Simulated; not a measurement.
# MnAs (zincblende): the equilibrium volume, part 2 of 2

Aim: the volume at which the pressure of MnAs (zincblende) vanishes. The start comes from a prototype table, not from a measured structure.

DFT PBE, scalar-relativistic, plane waves, PAW. The steps go on from the part before.

### Step 4. Stepping to 18.440 Å³/atom

Input file input.yaml:

```yaml
crystal:
  lattice:
    - [0.0, 2.641908629, 2.641908629]
    - [2.641908629, 0.0, 2.641908629]
    - [2.641908629, 2.641908629, 0.0]
  atoms:
    - { symbol: Mn, position: [0.0, 0.0, 0.0], spin: 1.97 }
    - { symbol: As, position: [0.25, 0.25, 0.25] }
basis:
  ecutwfc: 420
  ecutrho_ratio: 4
kpoints:
  mp_grid: { grid: [12, 12, 12] }
hamiltonian:
  xc: pbe
scf:
  occupations: { method: gaussian, width: 0.05 }
output:
  forces: true
  stress: true
  eigenvalues: true
  populations: true
magnetization:
  spin_polarized: true
```

On the command line:

```sh
> dft run input.yaml --threads 2 --pin off --max-ram 2662MiB --backend cpu --events-out ev --progress --plain --runs-dir out
```

What it wrote:

```text
Warning: RAYON_NUM_THREADS=2 ignored (pool sized by the plan → 2); use --threads N
Engine: dft, aarch64-unknown-linux-gnu
Pseudopotentials: kind: paw
Pseudopotential: Mn, paw, valence charge 15, recommended cutoff 420 eV (normal), Mn.paw
Pseudopotential: As, paw, valence charge 15, recommended cutoff 420 eV (normal), As.paw
Functional definition: PBE
  parameter kappa = 0.804
  parameter beta = 0.06672455060314922
  exchange = pbe_x(kappa = kappa, mu = beta*pi^2/3)
  correlation = pbe_c(beta = beta)
Crystal: 2 atoms, lattice volume = 36.879 Å³
Basis set: ecut = 420 eV, 725 PW (Γ), exchange–correlation on 50×50×50 points (8 copies of the dense FFT grid, shifted against one another)
Bands: 20, of which v1, the nominal top of the filled ones, is band 15 counted from 1 (14 counted from 0)
Symmetry: 24 space group operations
Space group: F-43m (ITA 216), of the structure as read, at distance tolerance 3.3e-5 Å
Magnetic group: BNS 216.74 (UNI 1576), of the structure as read, at distance tolerance 3.3e-5 Å
k-points: 72 of 1728 (time reversal used)
Non-local potential: Mn, projectors of the file, l = 0: 3, l = 1: 2, l = 2: 3, l = 3: 1
Non-local potential: As, projectors of the file, l = 0: 2, l = 1: 2, l = 2: 3, l = 3: 1
PAW form: soft (Blöchl's): semilocal exchange-correlation on the pseudo side does not see the compensation charge
PAW one-centre angular grid: Mn, 590 points (default); XC on 64 Gauss nodes
PAW one-centre angular grid: As, 590 points (default); XC on 64 Gauss nodes
Initial density: superposition of atomic densities (chi_scale 0.1, normalization cell)
Starting moments: Σ|m| = 1.97 μB on 1 of 2 sites
Initial wavefunctions: pseudopotential atomic-orbital guess
Functional: x = pbe(κ = 0.804, μ = 0.2195149727645171), c = pbe(β = 0.06672455060314922)
iter 1 solved again at ethr=2.57e-3 eV; its pass at ethr=3.10e-3 eV (dr2=7.72e-1 eV) is discarded
SCF iter   1: F=—  HF=-8753.931654 eV  |F-HF|=—  |Δ(HF+E_count)|=         —  Δρ=8.07e-2 (↑4.82e-2 ↓8.07e-2)  dr2=7.77e-1  dr2_m=1.29e0  M=2.843 μB ∫|m|=3.049 μB  β_m=0.30  ethr=2.57e-3  ⟨swp⟩=1.0  Hψ=15949  notcnv=0
Mixer restart at iter 1: flushing history
preconditioner: auto → Kerker (q_TF=auto, 2.636 Å⁻¹)  [metal: Δε(μ)=0.014 eV  Ē_g=7.932 eV  σ=0.050 eV  W_gap=0.15  n_scr=14 (ndim 8)  ℏωp=21.2 eV  f_vac=0.000  D(μ)=1.70/eV (n_scr^D=14)]
spin=Collinear: Kerker preconditioning applied to the charge; magnetization (m = ρ↑ − ρ↓) channel mixes plain (no charge-response kernel on spin).
SCF iter   2: F=—  HF=-8753.730435 eV  |F-HF|=—  |Δ(HF+E_count)|=   2.01e-1  Δρ=5.68e-2 (↑5.68e-2 ↓5.46e-2)  dr2=2.44e-1  dr2_m=9.87e-1  M=2.957 μB ∫|m|=3.209 μB  β_m=0.65  ethr=2.57e-3  ⟨swp⟩=2.0  Hψ=3837  notcnv=0
SCF iter   3: F=—  HF=-8754.192475 eV  |F-HF|=—  |Δ(HF+E_count)|=         —  Δρ=9.66e-3 (↑9.66e-3 ↓8.04e-3)  dr2=1.13e-1  dr2_m=8.78e-3  M=2.815 μB ∫|m|=3.168 μB  β_m=0.65  ethr=8.15e-4  ⟨swp⟩=2.6  Hψ=6012  notcnv=0  defer=40
Mixer restart at iter 3: flushing history
SCF iter   4: F=—  HF=-8754.302532 eV  |F-HF|=—  |Δ(HF+E_count)|=   1.10e-1  Δρ=7.14e-3 (↑7.14e-3 ↓5.92e-3)  dr2=9.66e-2  dr2_m=1.10e-3  M=2.804 μB ∫|m|=3.168 μB  β_m=0.82  ethr=3.78e-4  ⟨swp⟩=2.0  Hψ=3854  notcnv=0  defer=133
SCF iter   5: F=—  HF=-8754.320150 eV  |F-HF|=—  |Δ(HF+E_count)|=   1.76e-2  Δρ=9.31e-3 (↑9.31e-3 ↓2.86e-3)  dr2=2.37e-2  dr2_m=5.96e-3  M=2.769 μB ∫|m|=3.128 μB  β_m=0.73  ethr=3.22e-4  ⟨swp⟩=2.9  Hψ=4580  notcnv=0  defer=135
SCF iter   6: F=—  HF=-8754.308530 eV  |F-HF|=—  |Δ(HF+E_count)|=   1.16e-2  Δρ=2.43e-3 (↑2.43e-3 ↓1.31e-3)  dr2=3.47e-3  dr2_m=4.21e-4  M=2.778 μB ∫|m|=3.141 μB  β_m=0.86  ethr=7.90e-5  ⟨swp⟩=2.2  Hψ=6323  notcnv=0  defer=133
SCF iter   7: F=—  HF=-8754.312346 eV  |F-HF|=—  |Δ(HF+E_count)|=   3.82e-3  Δρ=1.45e-3 (↑1.15e-3 ↓1.45e-3)  dr2=2.23e-3  dr2_m=1.57e-5  M=2.787 μB ∫|m|=3.148 μB  β_m=0.93  ethr=1.16e-5  ⟨swp⟩=2.1  Hψ=3863  notcnv=0  defer=133
SCF iter   8: F=—  HF=-8754.312754 eV  |F-HF|=—  |Δ(HF+E_count)|=   4.08e-4  Δρ=1.57e-4 (↑1.57e-4 ↓1.54e-4)  dr2=3.49e-5  dr2_m=4.34e-7  M=2.794 μB ∫|m|=3.156 μB  β_m=0.97  ethr=7.44e-6  ⟨swp⟩=2.0  Hψ=4215  notcnv=0  defer=133
SCF iter   9: F=—  HF=-8754.312802 eV  |F-HF|=—  |Δ(HF+E_count)|=   4.82e-5  Δρ=9.73e-5 (↑8.55e-5 ↓9.73e-5)  dr2=1.05e-5  dr2_m=3.77e-8  M=2.794 μB ∫|m|=3.157 μB  β_m=0.80  ethr=1.16e-7  ⟨swp⟩=2.0  Hψ=4485  notcnv=0  defer=133
SCF iter  10: F=—  HF=-8754.312799 eV  |F-HF|=—  |Δ(HF+E_count)|=   3.27e-6  Δρ=5.28e-5 (↑2.88e-5 ↓5.28e-5)  dr2=2.55e-6  dr2_m=9.22e-8  M=2.794 μB ∫|m|=3.156 μB  β_m=0.88  ethr=3.49e-8  ⟨swp⟩=2.0  Hψ=4436  notcnv=0  defer=133
SCF iter  11: F=—  HF=-8754.312801 eV  |F-HF|=—  |Δ(HF+E_count)|=   2.67e-6  Δρ=2.66e-5 (↑1.85e-5 ↓2.66e-5)  dr2=8.32e-7  dr2_m=8.77e-9  M=2.794 μB ∫|m|=3.156 μB  β_m=0.94  ethr=8.48e-9  ⟨swp⟩=2.0  Hψ=3590  notcnv=0  defer=133
SCF iter  12: F=—  HF=-8754.312802 eV  |F-HF|=—  |Δ(HF+E_count)|=   2.65e-7  Δρ=8.25e-6 (↑3.44e-6 ↓8.25e-6)  dr2=5.11e-8  dr2_m=3.13e-9  M=2.794 μB ∫|m|=3.156 μB  β_m=0.97  ethr=2.77e-9  ⟨swp⟩=2.0  Hψ=3741  notcnv=0  defer=133
SCF iter  13: F=-8754.312802 eV  HF=-8754.312802 eV  |F-HF|=7.75e-8  |Δ(HF+E_count)|=   4.04e-8  Δρ=9.69e-6 (↑5.46e-6 ↓9.69e-6)  dr2=9.05e-8  dr2_m=1.84e-9  M=2.794 μB ∫|m|=3.156 μB  ethr=1.70e-10  ⟨swp⟩=4.5  Hψ=10077  notcnv=0
SCF 1 converged in 13 iterations: F = -8754.312802 eV  dr2 = 9.05e-8
SCF converged after 13 iterations
Magnetization: 2.7937 μB (16.3968 up, 13.6032 down)
Absolute magnetization: 3.1504 μB (∫|ρ↑−ρ↓|, with the PAW one-centre terms)
Spin contamination: 0.1084 ħ² per cell (⟨S²⟩ above its minimum at these occupations)
Per-site moments (μB) at R_I (Å): [(2.655348520762335, 0.9437834947164185), (-0.10785419190032253, 0.9437834947164185)]
Free energy (F): -8754.312802 eV
Harris-Foulkes:  -8754.312802 eV  (|F-HF|=7.75e-8)
Internal energy: -8754.311384 eV  (E = F + TS)
E sigma→0 (E₀):  -8754.312093 eV
Entropy (-TS):   -0.001418 eV (-0.709 meV/atom)
Fermi energy:    11.561919 eV
--- Per-component energies (eV) ---
  E_band       = -504.713895
  E_kinetic    = 411.102436
  E_local      = -4017.352760  (includes V_loc(G=0)·N_el)
  E_nonlocal   = -425.051351
  E_hartree    = 1911.200886
  E_xc         = -193.581195
  E_vxc        = -225.669342  (∫ρ·V_xc dr)
  E_paw        = -3137.563618  (= ΣΔE_a)
  E_vpaw       = -70.160352  (= ΣTr[D̂ρ^β])
  E_aug_tail   = -0.000001  (compensation charges beyond the density's cutoff)
  E_ewald      = -3303.065780
  E_smearing   = -0.001418  (= −TS)
  E_closure    = -0.000000  (closes the sum)
  Σ components = -8754.312802   (vs F -8754.312802, Δ=0.00e0)
--- Forces (eV/Å), atoms counted from 1 ---
  atom   1  Mn     0.00000000    -0.00000000    -0.00000000
  atom   2  As    -0.00000000    -0.00000000    -0.00000000
  max |Σ_I F_I| component: 2.83e-17 eV/Å
--- Stress (GPa, compression-positive) ---
       13.403537       0.000000       0.000000
       -0.000000      13.403537      -0.000000
       -0.000000      -0.000000      13.403537
  P = ⅓ Tr σ = 13.4035 GPa (134.035 kbar)
--- Band table (eV; the first three rows and the last of 144) ---
  k-point 0 ↑: bands = ["-69.2832", "-38.0588", "-38.0588", "-38.0588", "-23.7817", "-23.7817", "-23.7817", "-23.7655", "-23.7655", "-1.1085", "7.6239", "7.6239", "7.6239", "9.1249", "9.1249", "15.4672", "15.4672", "15.4672", "16.0563", "18.9393"]
  k-point 1 ↑: bands = ["-69.2831", "-38.0593", "-38.0588", "-38.0588", "-23.7820", "-23.7818", "-23.7818", "-23.7654", "-23.7654", "-1.0292", "7.5402", "7.6484", "7.6484", "9.1173", "9.1173", "14.5142", "15.2898", "15.2898", "16.6225", "19.1535"]
  k-point 2 ↑: bands = ["-69.2830", "-38.0607", "-38.0590", "-38.0590", "-23.7827", "-23.7818", "-23.7818", "-23.7652", "-23.7652", "-0.8014", "7.3114", "7.7101", "7.7101", "9.1084", "9.1084", "13.1500", "14.8732", "14.8732", "17.0159", "19.6021"]
  k-point 71 ↓: bands = ["-66.2574", "-35.1025", "-35.1010", "-35.0985", "-23.8102", "-23.8087", "-23.8063", "-23.7934", "-23.7925", "0.8866", "7.5225", "7.9106", "9.1511", "10.7360", "11.6649", "12.4496", "12.6380", "13.6512", "19.2635", "20.9971"]
--- Löwdin populations: 2 sites ---
  site symbol       q [e]    m [muB]
     0     Mn     14.3870     2.9825
     1     As     15.4435    -0.2116
  spilling = 0.005649 (of n_electrons = 30.000000)
```

It took 11 s on 2 threads of Arm Neoverse V1, shared host; peak memory 0.42 GiB.

Read off: volume 18.440 Å³/atom, pressure 13.40 GPa, metallic, spin moments in the atoms' spheres Mn 2.66; As -0.11 μB.

### Step 5. Volume 20.652 Å³/atom

Input file input.yaml:

```yaml
crystal:
  lattice:
    - [0.0, 2.7436189947, 2.7436189947]
    - [2.7436189947, 0.0, 2.7436189947]
    - [2.7436189947, 2.7436189947, 0.0]
  atoms:
    - { symbol: Mn, position: [0.0, 0.0, 0.0], spin: 2.92 }
    - { symbol: As, position: [0.25, 0.25, 0.25] }
basis:
  ecutwfc: 420
  ecutrho_ratio: 4
kpoints:
  mp_grid: { grid: [12, 12, 12] }
hamiltonian:
  xc: pbe
scf:
  occupations: { method: gaussian, width: 0.05 }
output:
  forces: true
  stress: true
  eigenvalues: true
  populations: true
magnetization:
  spin_polarized: true
```

On the command line:

```sh
> dft run input.yaml --threads 2 --pin off --max-ram 2662MiB --backend cpu --events-out ev --progress --plain --runs-dir out
```

What it wrote, shortened:

```text
Warning: RAYON_NUM_THREADS=2 ignored (pool sized by the plan → 2); use --threads N
[...]
[... 4 set-up lines as earlier in the session ...]
[...]
Crystal: 2 atoms, lattice volume = 41.305 Å³
Basis set: ecut = 420 eV, 869 PW (Γ), exchange–correlation on 54×54×54 points (8 copies of the dense FFT grid, shifted against one another)
Bands: 21, of which v1, the nominal top of the filled ones, is band 15 counted from 1 (14 counted from 0)
[... 1 set-up line as earlier in the session ...]
Space group: F-43m (ITA 216), of the structure as read, at distance tolerance 3.5e-5 Å
Magnetic group: BNS 216.74 (UNI 1576), of the structure as read, at distance tolerance 3.5e-5 Å
k-points: 72 of 1728 (time reversal used)
[...]
Absolute magnetization: 3.6768 μB (∫|ρ↑−ρ↓|, with the PAW one-centre terms)
Spin contamination: 0.1438 ħ² per cell (⟨S²⟩ above its minimum at these occupations)
Per-site moments (μB) at R_I (Å): [(3.1291444402775483, 0.9801180459327357), (-0.133575541760801, 0.9801180459327357)]
Free energy (F): -8754.547824 eV
[...]
E sigma→0 (E₀):  -8754.546795 eV
Entropy (-TS):   -0.002059 eV (-1.029 meV/atom)
Fermi energy:    9.909519 eV
[...]
--- Forces (eV/Å), atoms counted from 1 ---
  atom   1  Mn     0.00000000    -0.00000000     0.00000000
  atom   2  As    -0.00000000     0.00000000     0.00000000
[...]
--- Stress (GPa, compression-positive) ---
        4.255819       0.000000       0.000000
        0.000000       4.255819      -0.000000
        0.000000      -0.000000       4.255819
  P = ⅓ Tr σ = 4.2558 GPa (42.558 kbar)
--- Band table (eV; the first three rows and the last of 144) ---
[... band rows left out ...]
[...]
--- Löwdin populations: 2 sites ---
  site symbol       q [e]    m [muB]
     0     Mn     14.2514     3.4737
     1     As     15.5919    -0.2301
  spilling = 0.005224 (of n_electrons = 30.000000)
```

Run time: 13 s. Hardware: 2 threads of Arm Neoverse V1, shared host; peak memory 0.44 GiB.

Read off: volume 20.652 Å³/atom, pressure 4.26 GPa, no gap, spin moments in the atoms' spheres Mn 3.13; As -0.13 μB.

### Step 6. Stepping to 22.424 Å³/atom

Input file input.yaml:

```yaml
crystal:
  lattice:
    - [0.0, 2.8199250314, 2.8199250314]
    - [2.8199250314, 0.0, 2.8199250314]
    - [2.8199250314, 2.8199250314, 0.0]
  atoms:
    - { symbol: Mn, position: [0.0, 0.0, 0.0], spin: 3.44 }
    - { symbol: As, position: [0.25, 0.25, 0.25] }
basis:
  ecutwfc: 420
  ecutrho_ratio: 4
kpoints:
  mp_grid: { grid: [12, 12, 12] }
hamiltonian:
  xc: pbe
scf:
  occupations: { method: gaussian, width: 0.05 }
output:
  forces: true
  stress: true
  eigenvalues: true
  populations: true
magnetization:
  spin_polarized: true
```

On the command line:

```sh
> dft run input.yaml --threads 2 --pin off --max-ram 2662MiB --backend cpu --events-out ev --progress --plain --runs-dir out
```

What it wrote, shortened:

```text
Warning: RAYON_NUM_THREADS=2 ignored (pool sized by the plan → 2); use --threads N
[...]
[... 4 set-up lines as earlier in the session ...]
[...]
Crystal: 2 atoms, lattice volume = 44.848 Å³
Basis set: ecut = 420 eV, 893 PW (Γ), exchange–correlation on 54×54×54 points (8 copies of the dense FFT grid, shifted against one another)
Bands: 21, of which v1, the nominal top of the filled ones, is band 15 counted from 1 (14 counted from 0)
[... 1 set-up line as earlier in the session ...]
Space group: F-43m (ITA 216), of the structure as read, at distance tolerance 3.6e-5 Å
Magnetic group: BNS 216.74 (UNI 1576), of the structure as read, at distance tolerance 3.6e-5 Å
k-points: 72 of 1728 (time reversal used)
[...]
Absolute magnetization: 4.0907 μB (∫|ρ↑−ρ↓|, with the PAW one-centre terms)
Spin contamination: 0.1675 ħ² per cell (⟨S²⟩ above its minimum at these occupations)
Per-site moments (μB) at R_I (Å): [(3.4901754361582404, 1.0073772695085126), (-0.14406191453942066, 1.0073772695085126)]
Free energy (F): -8754.600163 eV
[...]
E sigma→0 (E₀):  -8754.599265 eV
Entropy (-TS):   -0.001797 eV (-0.899 meV/atom)
Fermi energy:    8.829404 eV
[...]
--- Forces (eV/Å), atoms counted from 1 ---
  atom   1  Mn     0.00000000    -0.00000000     0.00000000
  atom   2  As    -0.00000000     0.00000000     0.00000000
[...]
--- Stress (GPa, compression-positive) ---
        0.497949       0.000000       0.000000
        0.000000       0.497949      -0.000000
        0.000000      -0.000000       0.497949
  P = ⅓ Tr σ = 0.4979 GPa (4.979 kbar)
--- Band table (eV; the first three rows and the last of 144) ---
[... band rows left out ...]
[...]
--- Löwdin populations: 2 sites ---
  site symbol       q [e]    m [muB]
     0     Mn     14.1489     3.8471
     1     As     15.7083    -0.2170
  spilling = 0.004762 (of n_electrons = 30.000000)
```

Wall time 12 s (2 threads of Arm Neoverse V1, shared host); peak memory 0.43 GiB.

Read off: volume 22.424 Å³/atom, pressure 0.50 GPa, a metal on this mesh, spin moments in the atoms' spheres Mn 3.49; As -0.14 μB.

### Step 7. Stepping to 22.731 Å³/atom

Input file input.yaml:

```yaml
crystal:
  lattice:
    - [0.0, 2.8327440857, 2.8327440857]
    - [2.8327440857, 0.0, 2.8327440857]
    - [2.8327440857, 2.8327440857, 0.0]
  atoms:
    - { symbol: Mn, position: [0.0, 0.0, 0.0], spin: 3.84 }
    - { symbol: As, position: [0.25, 0.25, 0.25] }
basis:
  ecutwfc: 420
  ecutrho_ratio: 4
kpoints:
  mp_grid: { grid: [12, 12, 12] }
hamiltonian:
  xc: pbe
scf:
  occupations: { method: gaussian, width: 0.05 }
output:
  forces: true
  stress: true
  eigenvalues: true
  populations: true
magnetization:
  spin_polarized: true
```

On the command line:

```sh
> dft run input.yaml --threads 2 --pin off --max-ram 2662MiB --backend cpu --events-out ev --progress --plain --runs-dir out
```

What it wrote, shortened:

```text
Warning: RAYON_NUM_THREADS=2 ignored (pool sized by the plan → 2); use --threads N
[...]
[... 4 set-up lines as earlier in the session ...]
[...]
Crystal: 2 atoms, lattice volume = 45.462 Å³
Basis set: ecut = 420 eV, 893 PW (Γ), exchange–correlation on 54×54×54 points (8 copies of the dense FFT grid, shifted against one another)
Bands: 21, of which v1, the nominal top of the filled ones, is band 15 counted from 1 (14 counted from 0)
[... 2 set-up lines as earlier in the session ...]
Magnetic group: BNS 216.74 (UNI 1576), of the structure as read, at distance tolerance 3.6e-5 Å
k-points: 72 of 1728 (time reversal used)
[...]
Absolute magnetization: 4.1405 μB (∫|ρ↑−ρ↓|, with the PAW one-centre terms)
Spin contamination: 0.1709 ħ² per cell (⟨S²⟩ above its minimum at these occupations)
Per-site moments (μB) at R_I (Å): [(3.5339072006237653, 1.0119566905124833), (-0.14651530489293965, 1.0119566905124833)]
Free energy (F): -8754.600819 eV
[...]
E sigma→0 (E₀):  -8754.599824 eV
Entropy (-TS):   -0.001991 eV (-0.996 meV/atom)
Fermi energy:    8.669925 eV
[...]
--- Forces (eV/Å), atoms counted from 1 ---
  atom   1  Mn     0.00000000    -0.00000000     0.00000000
  atom   2  As    -0.00000000     0.00000000     0.00000000
[...]
--- Stress (GPa, compression-positive) ---
       -0.134026       0.000000       0.000000
        0.000000      -0.134026      -0.000000
        0.000000      -0.000000      -0.134026
  P = ⅓ Tr σ = -0.1340 GPa (-1.340 kbar)
--- Band table (eV; the first three rows and the last of 144) ---
[... band rows left out ...]
[...]
--- Löwdin populations: 2 sites ---
  site symbol       q [e]    m [muB]
     0     Mn     14.1363     3.8906
     1     As     15.7230    -0.2178
  spilling = 0.004690 (of n_electrons = 30.000000)
```

It took 11 s on 2 threads of Arm Neoverse V1, shared host; peak memory 0.43 GiB.

In short: volume 22.731 Å³/atom, pressure -0.13 GPa, a metal on this mesh, spin moments in the atoms' spheres Mn 3.53; As -0.15 μB.

### Step 8. Volume 22.664 Å³/atom

Input file input.yaml:

```yaml
crystal:
  lattice:
    - [0.0, 2.8299541856, 2.8299541856]
    - [2.8299541856, 0.0, 2.8299541856]
    - [2.8299541856, 2.8299541856, 0.0]
  atoms:
    - { symbol: Mn, position: [0.0, 0.0, 0.0], spin: 3.89 }
    - { symbol: As, position: [0.25, 0.25, 0.25] }
basis:
  ecutwfc: 420
  ecutrho_ratio: 4
kpoints:
  mp_grid: { grid: [12, 12, 12] }
hamiltonian:
  xc: pbe
scf:
  occupations: { method: gaussian, width: 0.05 }
output:
  forces: true
  stress: true
  eigenvalues: true
  populations: true
magnetization:
  spin_polarized: true
```

On the command line:

```sh
> dft run input.yaml --threads 2 --pin off --max-ram 2662MiB --backend cpu --events-out ev --progress --plain --runs-dir out
```

What it wrote, shortened:

```text
Warning: RAYON_NUM_THREADS=2 ignored (pool sized by the plan → 2); use --threads N
[...]
[... 4 set-up lines as earlier in the session ...]
[...]
Crystal: 2 atoms, lattice volume = 45.328 Å³
Basis set: ecut = 420 eV, 893 PW (Γ), exchange–correlation on 54×54×54 points (8 copies of the dense FFT grid, shifted against one another)
Bands: 21, of which v1, the nominal top of the filled ones, is band 15 counted from 1 (14 counted from 0)
[... 2 set-up lines as earlier in the session ...]
Magnetic group: BNS 216.74 (UNI 1576), of the structure as read, at distance tolerance 3.6e-5 Å
k-points: 72 of 1728 (time reversal used)
[...]
Absolute magnetization: 4.1290 μB (∫|ρ↑−ρ↓|, with the PAW one-centre terms)
Spin contamination: 0.1702 ħ² per cell (⟨S²⟩ above its minimum at these occupations)
Per-site moments (μB) at R_I (Å): [(3.5237545532677843, 1.0109600392137272), (-0.14610796659652348, 1.0109600392137272)]
Free energy (F): -8754.600877 eV
[...]
E sigma→0 (E₀):  -8754.599917 eV
Entropy (-TS):   -0.001919 eV (-0.960 meV/atom)
Fermi energy:    8.704468 eV
[...]
--- Forces (eV/Å), atoms counted from 1 ---
  atom   1  Mn     0.00000000    -0.00000000    -0.00000000
  atom   2  As    -0.00000000     0.00000000     0.00000000
[...]
--- Stress (GPa, compression-positive) ---
       -0.009114       0.000000       0.000000
       -0.000000      -0.009114      -0.000000
        0.000000      -0.000000      -0.009114
  P = ⅓ Tr σ = -0.0091 GPa (-0.091 kbar)
--- Band table (eV; the first three rows and the last of 144) ---
[... band rows left out ...]
[...]
--- Löwdin populations: 2 sites ---
  site symbol       q [e]    m [muB]
     0     Mn     14.1393     3.8804
     1     As     15.7195    -0.2179
  spilling = 0.004707 (of n_electrons = 30.000000)
```

Wall time 12 s (2 threads of Arm Neoverse V1, shared host); peak memory 0.43 GiB.

In short: volume 22.664 Å³/atom, pressure -0.01 GPa, metallic, spin moments in the atoms' spheres Mn 3.52; As -0.15 μB.

### Step 9. The way to zero pressure

```csv
step,level,mesh,relaxed,volume (Å³/atom),pressure (GPa)
2,PBE,12×12×12,nothing,14.700,46.56
3,PBE,12×12×12,nothing,16.464,24.85
4,PBE,12×12×12,nothing,18.440,13.40
5,PBE,12×12×12,nothing,20.652,4.26
6,PBE,12×12×12,nothing,22.424,0.50
7,PBE,12×12×12,nothing,22.731,-0.13
8,PBE,12×12×12,nothing,22.664,-0.01
```

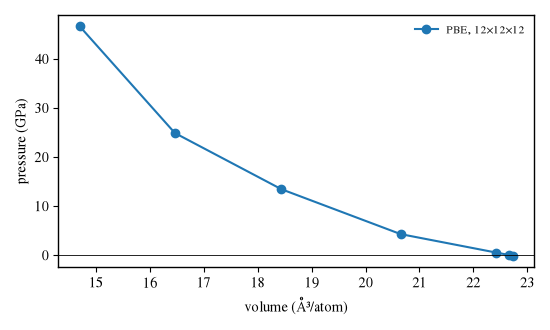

Pressure against volume, run by run.

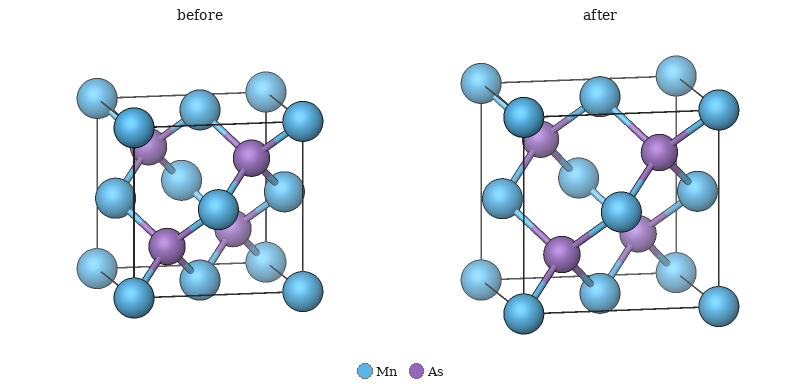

The structure before (left) and after (right), at one scale. Drawn in the start's conventional cell.

The cell before and after:

| cell as typed | before | after | change |
| --- | --- | --- | --- |
| a (Å) | 3.464 | 4.002 | +15.5 % |
| b (Å) | 3.464 | 4.002 | +15.5 % |
| c (Å) | 3.464 | 4.002 | +15.5 % |
| volume (Å³/atom) | 14.700 | 22.664 | +54.2 % |
| shortest distance (Å) | 2.121 | 2.451 | +15.5 % |
| space group | F-43m | F-43m | same |

### Step 10. What came out

The summary covers parts 1 to 2. Changes of volume or cell count from the first structure of part 1.

```
               quantity                                                                      value
                 volume                                                             22.664 Å³/atom
               pressure                                                                  -0.01 GPa
      conventional cell  a = 5.660 Å, b = 5.660 Å, c = 5.660 Å, α = 90.00°, β = 90.00°, γ = 90.00°
        gap on the mesh                                                               none (metal)
spin moments in spheres                                                       Mn 3.52; As -0.15 μB
```

Over the 7 runs shown the cell moved from 14.70 to 22.66 Å³/atom, a change of +54.2 %, where the pressure is zero within 0.01 GPa. The largest moment went from 1.07 to 3.52 μB on the way, so the electronic state changed with volume.
